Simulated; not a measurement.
Run report: Al₃InAs₄, single-point calculation

- system: Al₃InAs₄ (Pmm2, 8 atoms in the cell)
- method: DFT, r2SCAN, plane waves, PAW

The structure was built on a prototype by a generator; it need not be a known phase. The run did not end well. The geometry comes from this level: r2SCAN. Figures and captions count atoms from 1; the log counts them from 0 in places.

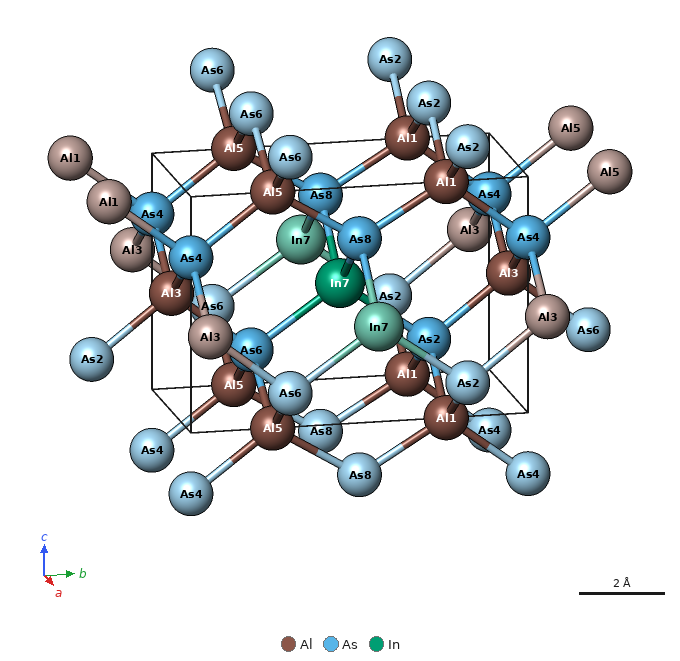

Figure 1. The structure as given in the input (ball-and-stick view of the cell of the calculation, seen slightly off an axis; neighbours outside the cell are drawn fainter; atoms are numbered from 1 in the order of the input). Near neighbours in the crystal (not all of them lie inside the picture): Al has 4 As at 2.45 to 2.48 Å; As has 3 Al at 2.45 to 2.47 Å and 1 In at 2.63 Å; As has 4 Al at 2.48 Å; In has 4 As at 2.61 to 2.63 Å; As has 2 Al at 2.46 Å and 2 In at 2.61 Å.

Input
```yaml
crystal:
  lattice:
    - [4.0853077599, 0.0, 0.0]
    - [0.0, 8.1774766346, 0.0]
    - [0.0, 0.0, 5.778723165]
  atoms:
    - { symbol: Al, position: [0.0, 0.7574525826, -0.0001005907] }
    - { symbol: As, position: [0.5, 0.7633695487, 0.2393978547] }
    - { symbol: Al, position: [0.5, 0.0, 0.4992754514] }
    - { symbol: As, position: [0.0, 0.0, 0.7423335854] }
    - { symbol: Al, position: [0.0, 0.2425474174, -0.0001005907] }
    - { symbol: As, position: [0.5, 0.2366304513, 0.2393978547] }
    - { symbol: In, position: [0.5, 0.5, 0.4995333255] }
    - { symbol: As, position: [0.0, 0.5, 0.7802631098] }
kpoints:
  mp_grid: { grid: [6, 4, 4] }
hamiltonian:
  xc: r2scan
scf:
  occupations: { method: fixed }
dielectric: {}
```

Hardware: 4 threads of Arm Neoverse V1, 24 GiB of memory available, shared host.

Launched with:
```bash
dft run input.yaml --threads 4 --pin off --max-ram 6451MiB --backend cpu --events-out ev --progress --plain --runs-dir out
```

Log
```
Engine: dft, aarch64-unknown-linux-gnu
Pseudopotentials: kind: paw
Pseudopotential: Al, paw, valence charge 3, recommended cutoff 500 eV (meta_gga), Al.paw
Pseudopotential: As, paw, valence charge 15, recommended cutoff 500 eV (meta_gga), As.paw
Pseudopotential: In, paw, valence charge 13, recommended cutoff 500 eV (meta_gga), In.paw
Functional definition: r2SCAN
  parameter k0 = 0.174
  parameter k1 = 0.065
  parameter a1 = 4.9479
  exchange = r2scan_x(k0 = k0, k1 = k1, a1 = a1)
  correlation = r2scan_c
Crystal: 8 atoms, lattice volume = 193.053 Å³
Basis set: ecut = 500 eV, 4899 PW (Γ), exchange–correlation on 120×240×180 points (64 copies of the dense FFT grid, shifted against one another)
Bands: 50, of which v1, the nominal top of the filled ones, is band 41 counted from 1 (40 counted from 0)
Symmetry: 4 space group operations
k-points: 52 of 96 (irreducible under 1 space group operation, time reversal used)
Non-local potential: Al, projectors of the file, l = 0: 2, l = 1: 2, l = 2: 1
Non-local potential: As, projectors of the file, l = 0: 2, l = 1: 2, l = 2: 3, l = 3: 1
Non-local potential: In, projectors of the file, l = 0: 2, l = 1: 2, l = 2: 2, l = 3: 2
PAW form: soft (Blöchl's): semilocal exchange-correlation on the pseudo side does not see the compensation charge
PAW frozen core: Al, regenerated for the run's functional (the file was generated under x = pbe(κ = 0.804, μ = 0.2195149727645171), c = pbe(β = 0.06672455060314922))
PAW frozen core: As, regenerated for the run's functional (the file was generated under x = pbe(κ = 0.804, μ = 0.2195149727645171), c = pbe(β = 0.06672455060314922))
PAW frozen core: In, regenerated for the run's functional (the file was generated under x = pbe(κ = 0.804, μ = 0.2195149727645171), c = pbe(β = 0.06672455060314922))
PAW one-centre angular grid: Al, 302 points (default); XC on 160 Gauss nodes
PAW one-centre angular grid: As, 590 points (default); XC on 160 Gauss nodes
PAW one-centre angular grid: In, 590 points (default); XC on 289 of its mesh's 2783 points in the sphere
Initial density: superposition of atomic densities (neutral atoms: chi_scale 0, normalization atom), corrected by the library's trained network
Initial wavefunctions: pseudopotential atomic-orbital guess
Functional: x = r2scan, c = r2scan; τ floored in thin density (d = 2e-4 eV/Å³)
SCF iter   1: F=—  HF=-26695.770659 eV  |F-HF|=—  |Δ(HF+E_count)|=         —  Δρ=4.22e-3  dr2=4.64e-2  dr2_τ=3.41e-2  ethr=1.77e-3  ⟨swp⟩=5.1  Hψ=8849  notcnv=0  defer=337
preconditioner: auto → Resta (q_TF=auto, 2.365 Å⁻¹)  ε∞=3.3  [insulator: Δε(μ)=1.713 eV  Ē_g=11.353 eV  n_scr=44 (ndim 8)  ℏωp=17.3 eV  f_vac=0.022  ε∞_Penn≈3.3]
SCF iter   2: F=—  HF=-26695.837550 eV  |F-HF|=—  |Δ(HF+E_count)|=   6.69e-2  Δρ=2.18e-3  dr2=1.21e-2  dr2_τ=1.34e-4  ethr=5.66e-5  ⟨swp⟩=3.0  Hψ=5368  notcnv=0  defer=364
SCF iter   3: F=—  HF=-26695.835765 eV  |F-HF|=—  |Δ(HF+E_count)|=   1.78e-3  Δρ=9.35e-4  dr2=2.28e-3  dr2_τ=2.71e-5  ethr=1.48e-5  ⟨swp⟩=2.8  Hψ=4200  notcnv=0  defer=364
SCF iter   4: F=—  HF=-26695.835564 eV  |F-HF|=—  |Δ(HF+E_count)|=   2.01e-4  Δρ=2.35e-4  dr2=1.01e-4  dr2_τ=2.46e-6  ethr=2.78e-6  ⟨swp⟩=2.0  Hψ=3364  notcnv=0  defer=364
SCF iter   5: F=—  HF=-26695.835589 eV  |F-HF|=—  |Δ(HF+E_count)|=   2.43e-5  Δρ=6.96e-5  dr2=1.22e-5  dr2_τ=1.92e-7  ethr=1.24e-7  ⟨swp⟩=2.0  Hψ=3072  notcnv=0  defer=319
SCF iter   6: F=—  HF=-26695.835590 eV  |F-HF|=—  |Δ(HF+E_count)|=   1.89e-6  Δρ=1.28e-5  dr2=3.92e-7  dr2_τ=6.56e-9  ethr=1.49e-8  ⟨swp⟩=2.0  Hψ=3490  notcnv=0  defer=180
SCF iter   7: F=—  HF=-26695.835570 eV  |F-HF|=—  |Δ(HF+E_count)|=   2.04e-5  Δρ=2.98e-6  dr2=2.18e-8  dr2_τ=1.58e-9  ethr=4.78e-10  ⟨swp⟩=2.0  Hψ=4583  notcnv=0  defer=172
SCF iter   8: F=—  HF=-26695.835570 eV  |F-HF|=—  |Δ(HF+E_count)|=   1.82e-9  Δρ=1.17e-6  dr2=3.63e-9  dr2_τ=7.55e-11  ethr=2.66e-11  ⟨swp⟩=2.0  Hψ=4565  notcnv=0  defer=172
SCF iter   9: F=—  HF=-26695.835570 eV  |F-HF|=—  |Δ(HF+E_count)|=   2.10e-9  Δρ=4.28e-7  dr2=4.07e-10  dr2_τ=2.32e-11  ethr=4.42e-12  ⟨swp⟩=2.0  Hψ=4294  notcnv=0  defer=172
SCF iter  10: F=-26695.835570 eV  HF=-26695.835570 eV  |F-HF|=7.28e-12  |Δ(HF+E_count)|=  1.75e-10  Δρ=1.35e-7  dr2=3.68e-11  dr2_τ=3.16e-12  ethr=1.00e-12  ⟨swp⟩=11.4  Hψ=11366  notcnv=0
SCF 1 converged in 10 iterations: F = -26695.835570 eV  dr2 = 3.68e-11
  greatest PAW one-centre occupation: 0.999 electrons in one spin orbital (limit 2), on the As atom at site 7 (counted from 0), in its partial waves of l = 2
DFPT response loops at Γ: preconditioner auto → Resta (q_TF=auto, 2.365 Å⁻¹)  ε∞=5.9 (no band partly filled); β = 1.00, the filter's whole step (`scf.mixing.beta` (0.50) is not read by the response loops at its default; to damp them type it under 1.00, their step now; it binds the ground state too); Broyden in place of MSR1
── the response to a field inside a basis, on 14×8×10 k-points: an SCF that follows is theirs, and a resumed run solves both again ──
Bands: 42, of which v1, the nominal top of the filled ones, is band 41 counted from 1 (40 counted from 0)
k-points: 140 of 1120 (time reversal used)
Initial density: handed on by an earlier stage of this run
Initial wavefunctions: pseudopotential atomic-orbital guess (no wavefunctions were taken with the density)
Eigensolver: Dense (140 Hₖ)
SCF iter   1: F=—  HF=-26695.643031 eV  |F-HF|=—  |Δ(HF+E_count)|=         —  Δρ=3.54e-4  dr2=1.29e-4  dr2_τ=1.44e-5  ethr=1.00e-1
preconditioner: auto → Resta (q_TF=auto, 2.365 Å⁻¹)  ε∞=4.1  [insulator: Δε(μ)=1.865 eV  Ē_g=9.806 eV  n_scr=44 (ndim 8)  ℏωp=17.3 eV  f_vac=0.019  ε∞_Penn≈4.1]
SCF iter   2: F=—  HF=-26695.643143 eV  |F-HF|=—  |Δ(HF+E_count)|=   1.12e-4  Δρ=1.99e-4  dr2=4.21e-5  dr2_τ=1.58e-6  ethr=1.57e-7
SCF iter   3: F=—  HF=-26695.643193 eV  |F-HF|=—  |Δ(HF+E_count)|=   5.05e-5  Δρ=4.41e-5  dr2=2.84e-6  dr2_τ=6.31e-8  ethr=5.14e-8
SCF iter   4: F=—  HF=-26695.643195 eV  |F-HF|=—  |Δ(HF+E_count)|=   1.96e-6  Δρ=9.32e-6  dr2=2.06e-7  dr2_τ=4.29e-9  ethr=3.47e-9
SCF iter   5: F=-26695.643195 eV  HF=-26695.643195 eV  |F-HF|=6.48e-9  |Δ(HF+E_count)|=   2.98e-8  Δρ=3.71e-6  dr2=2.81e-8  dr2_τ=7.07e-10  ethr=2.52e-10
SCF 1 converged in 5 iterations: F = -26695.643195 eV  dr2 = 2.81e-8
DFPT response loops at Γ: preconditioner auto → Resta (q_TF=auto, 2.365 Å⁻¹)  ε∞=5.7 (no band partly filled); β = 1.00, the filter's whole step (`scf.mixing.beta` (0.50) is not read by the response loops at its default; to damp them type it under 1.00, their step now; it binds the ground state too); Broyden in place of MSR1
Step cancelled. What follows is not a result of the run: it is the report of the run's own solve, on kpoints, which converged after 10 SCF iterations.
Free energy (F): -26695.835570 eV
Harris-Foulkes:  -26695.835570 eV  (|F-HF|=7.28e-12)
Internal energy: -26695.835570 eV  (E = F + TS)
E sigma→0 (E₀):  -26695.835570 eV
Fermi energy:    6.565598 eV
--- Per-component energies (eV) ---
  E_band       = -1173.200001
  E_kinetic    = 726.613273
  E_local      = -9855.979763  (includes V_loc(G=0)·N_el)
  E_nonlocal   = -2282.770431
  E_hartree    = 5097.392550
  E_xc         = -608.405394
  E_vxc        = -537.540055  (∫ρ·V_xc dr)
  E_paw        = -12996.878307  (= ΣΔE_a)
  E_vpaw       = 553.301113  (= ΣTr[D̂ρ^β])
  E_aug_tail   = -0.000019  (compensation charges beyond the density's cutoff)
  E_vtau       = 28.390908  (kinetic-family band-sum trace: ∫τ·v_τ [+ j·A + Jᵃ·Aᵃ] dr)
  E_ewald      = -6770.763069
  E_core_change = -5.044409  (= ΣΔE_core)
  E_smearing   = -0.000000  (= −TS)
  E_closure    = -0.000000  (closes the sum)
  Σ components = -26695.835570   (vs F -26695.835570, Δ=0.00e0)
--- Band table (eV; the first three rows and the last of 52) ---
  k-point 0: bands = ["-28.6735", "-28.6730", "-28.6619", "-28.6617", "-28.6594", "-28.6592", "-28.6585", "-28.6582", "-28.6573", "-28.6570", "-28.6524", "-28.6466", "-28.6458", "-28.6445", "-28.6423", "-28.6422", "-28.6403", "-28.6402", "-28.6383", "-28.6347", "-8.1630", "-8.1029", "-8.0483", "-7.9670", "-7.9586", "-5.7811", "-4.4143", "-4.3587", "-3.7438", "0.8698", "1.7450", "1.8101", "3.5069", "3.6288", "4.1458", "4.2316", "5.3277", "5.6295", "6.3797", "6.4846", "6.5654", "8.2706", "8.3874", "9.0091", "9.9170", "10.3734", "11.0447", "11.0676", "11.1148", "12.4195"]
  k-point 1: bands = ["-28.6735", "-28.6730", "-28.6619", "-28.6617", "-28.6593", "-28.6592", "-28.6586", "-28.6582", "-28.6573", "-28.6570", "-28.6524", "-28.6466", "-28.6457", "-28.6445", "-28.6423", "-28.6422", "-28.6404", "-28.6402", "-28.6383", "-28.6347", "-8.1658", "-8.1055", "-8.0488", "-7.9652", "-7.9586", "-5.5679", "-4.3853", "-4.3152", "-4.1731", "1.0922", "1.2303", "1.5934", "4.3279", "4.3643", "4.5144", "4.7027", "5.0673", "5.3518", "5.5605", "5.9814", "6.1897", "8.5002", "9.3315", "9.5309", "9.5936", "9.9886", "10.5064", "11.3356", "11.7362", "11.8240"]
  k-point 2: bands = ["-28.6735", "-28.6730", "-28.6618", "-28.6617", "-28.6593", "-28.6592", "-28.6586", "-28.6582", "-28.6573", "-28.6570", "-28.6524", "-28.6466", "-28.6457", "-28.6445", "-28.6423", "-28.6422", "-28.6404", "-28.6402", "-28.6383", "-28.6347", "-8.1685", "-8.1081", "-8.0493", "-7.9635", "-7.9586", "-4.9999", "-4.9513", "-4.3258", "-4.2698", "0.7017", "0.8459", "2.9712", "3.3245", "4.8662", "4.8795", "5.0605", "5.2267", "5.3766", "5.6091", "5.6339", "5.9998", "8.5221", "8.8419", "9.1990", "9.5033", "10.2679", "10.4884", "11.3477", "11.5093", "11.5695"]
  k-point 51: bands = ["-28.6730", "-28.6727", "-28.6621", "-28.6621", "-28.6594", "-28.6589", "-28.6580", "-28.6576", "-28.6575", "-28.6574", "-28.6513", "-28.6469", "-28.6454", "-28.6446", "-28.6414", "-28.6413", "-28.6405", "-28.6405", "-28.6383", "-28.6350", "-8.1917", "-8.0976", "-8.0594", "-7.9838", "-7.9414", "-4.1644", "-4.1111", "-4.0151", "-3.8358", "0.9431", "1.0362", "1.0629", "1.2521", "3.6561", "3.6565", "3.7788", "3.8262", "4.8522", "4.8918", "4.8940", "4.9642", "10.1002", "10.3108", "10.3484", "10.5786", "10.9590", "10.9901", "11.0178", "11.2566", "13.0336"]
End of that report.
Error: SIGTERM received: cancelled by the caller after 0 completed visits to k-points in the stopped stage of the field's basis
```

Outcome

- outcome: stopped at the time limit
- space group (tolerance 0.01 Å): Pmm2 (25)
- wall time: 4.5 min (CPU time 18 min)
- peak memory: 3.9 GiB

Diagnosis

The run was cut off by its time limit, so the output is incomplete.
